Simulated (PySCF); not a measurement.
**Two runs on C4H8OSi**

System: C4H8OSi.
Method of the first run: TDDFT LDA/def2-SVPD, vertical, gas phase, core orbitals frozen in the response (PySCF 2.14.0).

The geometry comes from this level: PBE0-D3(BJ)/def2-SVP. Text and figures count atoms from 1; the logs count them from 0 in places.

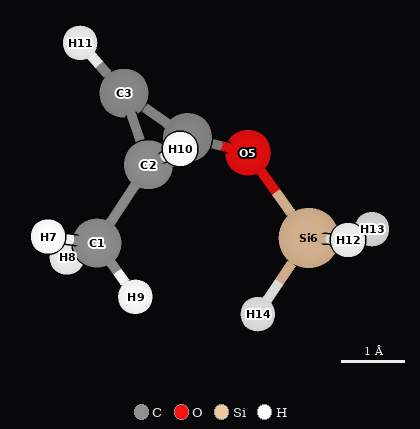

Fig. 1: The structure as given in the input (ball-and-stick view, seen at a tilt; atoms are numbered from 1 in the order of the input).

**The input, the first run**
```
{"job": {"kind": "uv", "xc": "LDA", "basis": "def2-SVPD", "ip": true}, "charge": 0, "multiplicity": 1}
C      1.803929     1.660426     0.014796
C      0.879986     0.856624     0.906687
C      1.197753    -0.583152     1.312946
C      0.237435    -0.405522     0.459797
O     -0.703282    -0.921399    -0.318835
Si    -1.575324     0.045446    -1.403758
H      2.571379     2.184042     0.607951
H      2.320595     1.008577    -0.706981
H      1.250791     2.428169    -0.552298
H      0.337911     1.486767     1.637131
H      1.841943    -1.202751     1.928331
H     -2.225126     1.171589    -0.675415
H     -2.587171    -0.864695    -1.996552
H     -0.658728     0.580522    -2.450943
```

The first line tells a small driver script what to run in PySCF; the rest is the geometry in Å.

Command:
```bash
OMP_NUM_THREADS=1 python <driver script> task.json out
```

Hardware: 1 CPU thread, shared host.

**Output (the first run)**
```
coarse grid: 12016 points
cycle   1  E = -518.2653916653  dE =  6.114e-01  |g| = 7.186e-01  |ddm| = 6.053e+00
cycle   2  E = -517.9499490913  dE =  3.154e-01  |g| = 1.413e+00  |ddm| = 3.928e+00
cycle   3  E = -518.3693653148  dE = -4.194e-01  |g| = 2.493e-01  |ddm| = 2.875e+00
cycle   4  E = -518.3800185282  dE = -1.065e-02  |g| = 1.136e-01  |ddm| = 4.298e-01
cycle   5  E = -518.3826534604  dE = -2.635e-03  |g| = 5.250e-02  |ddm| = 1.994e-01
cycle   6  E = -518.3833428586  dE = -6.894e-04  |g| = 1.221e-02  |ddm| = 7.829e-02
cycle   7  E = -518.3833786209  dE = -3.576e-05  |g| = 3.226e-03  |ddm| = 2.381e-02
cycle   8  E = -518.3833810805  dE = -2.460e-06  |g| = 7.993e-04  |ddm| = 6.160e-03
final grid: 110944 points
cycle   9  E = -518.4801175199  dE = -3.569e-05  |g| = 3.018e-03  |ddm| = 1.331e-01
cycle  10  E = -518.4801124702  dE =  5.050e-06  |g| = 5.272e-03  |ddm| = 1.300e-02
cycle  11  E = -518.4801192799  dE = -6.810e-06  |g| = 1.536e-03  |ddm| = 8.322e-03
cycle  12  E = -518.4801198655  dE = -5.856e-07  |g| = 3.356e-04  |ddm| = 2.304e-03
cycle  13  E = -518.4801198847  dE = -1.929e-08  |g| = 1.620e-04  |ddm| = 6.329e-04
cycle  14  E = -518.4801198897  dE = -4.939e-09  |g| = 2.456e-05  |ddm| = 2.346e-04
cycle  15  E = -518.4801198898  dE = -1.405e-10  |g| = 6.541e-06  |ddm| = 6.326e-05
converged SCF energy = -518.4801198898

Static polarisability (au): isotropic 81.417, principal 67.383 79.647 97.220

Singlet excitations
state   eV       nm        f      main configurations
  1   4.4395    279.3   0.00036   H->L 1.00
  2   5.4811    226.2   0.00822   H->L+2 1.00
  3   5.5534    223.3   0.03327   H-1->L 0.53, H->L+1 0.39
  4   5.6723    218.6   0.05699   H-1->L 0.46, H->L+1 0.39, H->L+4 0.13
  5   5.7676    215.0   0.00436   H->L+3 1.00
  6   6.1813    200.6   0.00151   H-1->L+1 0.97
  7   6.3764    194.4   0.02846   H->L+5 0.94
  8   6.4972    190.8   0.03432   H->L+4 0.68, H->L+1 0.10
  9   6.6129    187.5   0.00053   H-1->L+2 0.96
 10   6.7290    184.3   0.05223   H-2->L 0.83, H->L+6 0.12

Triplet excitations (Tamm-Dancoff, eV): 4.3646 4.4002 5.4421 5.4859
Vertical ionisation energy (delta-SCF) = 8.6741 eV
Vertical electron affinity (delta-SCF) = -0.9513 eV
```

The input of the second run differs as follows (lines with − go, lines with + come):
```diff
-"xc": "LDA"
+"xc": "PBE0"
```

Predict how the results change.

The total energies belong to different methods, so their difference says nothing on which is more stable or more accurate. The HOMO goes from −5.61 to −6.59 eV. The LUMO goes from −1.21 to −0.11 eV. The lowest excitation goes from 4.44 to 5.38 eV. The strongest computed line goes from 5.67 to 6.22 eV (the strongest in each run, whichever transition that is). The functional changes from LDA to PBE0. Exact exchange removes part of the self-interaction error of semilocal functionals, which pushes filled and empty levels apart. The SCF takes 14 iterations against 15.

**Output (the second run)**
```
coarse grid: 12016 points
cycle   1  E = -521.1005473128  dE =  7.281e-01  |g| = 5.605e-01  |ddm| = 5.618e+00
cycle   2  E = -521.0459324485  dE =  5.461e-02  |g| = 7.814e-01  |ddm| = 2.447e+00
cycle   3  E = -521.1646155144  dE = -1.187e-01  |g| = 1.091e-01  |ddm| = 1.498e+00
cycle   4  E = -521.1666737904  dE = -2.058e-03  |g| = 4.606e-02  |ddm| = 1.974e-01
cycle   5  E = -521.1671426743  dE = -4.689e-04  |g| = 1.667e-02  |ddm| = 8.655e-02
cycle   6  E = -521.1672090446  dE = -6.637e-05  |g| = 3.791e-03  |ddm| = 2.838e-02
cycle   7  E = -521.1672123821  dE = -3.337e-06  |g| = 8.056e-04  |ddm| = 7.715e-03
final grid: 110944 points
cycle   8  E = -521.2425889630  dE = -1.470e-05  |g| = 8.544e-03  |ddm| = 1.116e-01
cycle   9  E = -521.2425662444  dE =  2.272e-05  |g| = 1.357e-02  |ddm| = 3.069e-02
cycle  10  E = -521.2426043258  dE = -3.808e-05  |g| = 1.548e-03  |ddm| = 1.962e-02
cycle  11  E = -521.2426048961  dE = -5.704e-07  |g| = 2.602e-04  |ddm| = 2.399e-03
cycle  12  E = -521.2426049097  dE = -1.356e-08  |g| = 1.097e-04  |ddm| = 5.841e-04
cycle  13  E = -521.2426049127  dE = -3.007e-09  |g| = 1.716e-05  |ddm| = 2.355e-04
cycle  14  E = -521.2426049128  dE = -7.935e-11  |g| = 5.595e-06  |ddm| = 5.058e-05
converged SCF energy = -521.2426049128

Static polarisability (au): isotropic 76.781, principal 63.832 75.486 91.026

Singlet excitations
state   eV       nm        f      main configurations
  1   5.3758    230.6   0.00114   H->L 0.98
  2   6.2241    199.2   0.12486   H->L+1 0.87
  3   6.3028    196.7   0.01344   H->L+2 0.91
  4   6.6611    186.1   0.00892   H->L+3 0.96
  5   6.7416    183.9   0.01127   H-1->L 0.92
  6   6.8270    181.6   0.00199   H-1->L+1 0.87
  7   6.9353    178.8   0.02043   H->L+4 0.85
  8   7.1734    172.8   0.03392   H->L+5 0.81, H->L+7 0.14
  9   7.3782    168.0   0.01211   H->L+6 0.75, H->L+7 0.11
 10   7.4939    165.4   0.01182   H->L+7 0.70, H->L+6 0.13, H->L+5 0.10

Triplet excitations (Tamm-Dancoff, eV): 4.2941 5.2580 6.2302 6.3968
Vertical ionisation energy (delta-SCF) = 8.5958 eV
```

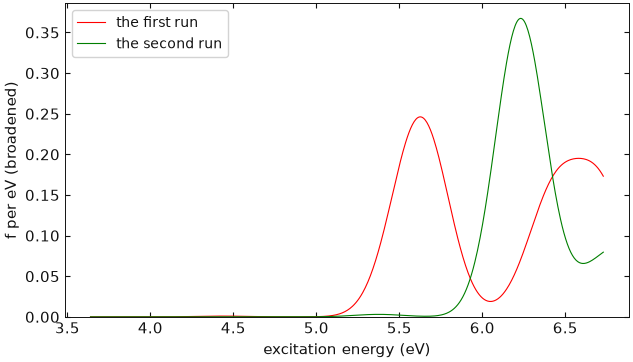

Fig. 2: Absorption of the two runs from their computed states, each broadened by a Gaussian of 0.35 eV full width; the range ends where the shorter list of states ends.

**The two runs side by side**

```tsv
quantity	the first run	the second run
outcome	converged	converged
total energy (hartree)	−518.480120	−521.242605
HOMO (eV)	−5.61	−6.59
LUMO (eV)	−1.21	−0.11
dipole moment (D)	1.05	1.03
lowest excitation (eV)	4.44	5.38
SCF iterations	15	14
strongest computed line (eV)	5.67	6.22
basis functions	191	191
wall time (shared host)	91 s	53 s
```

Hardware for the timed runs behind this: one thread of Arm Neoverse V1. The machines were shared with other jobs.
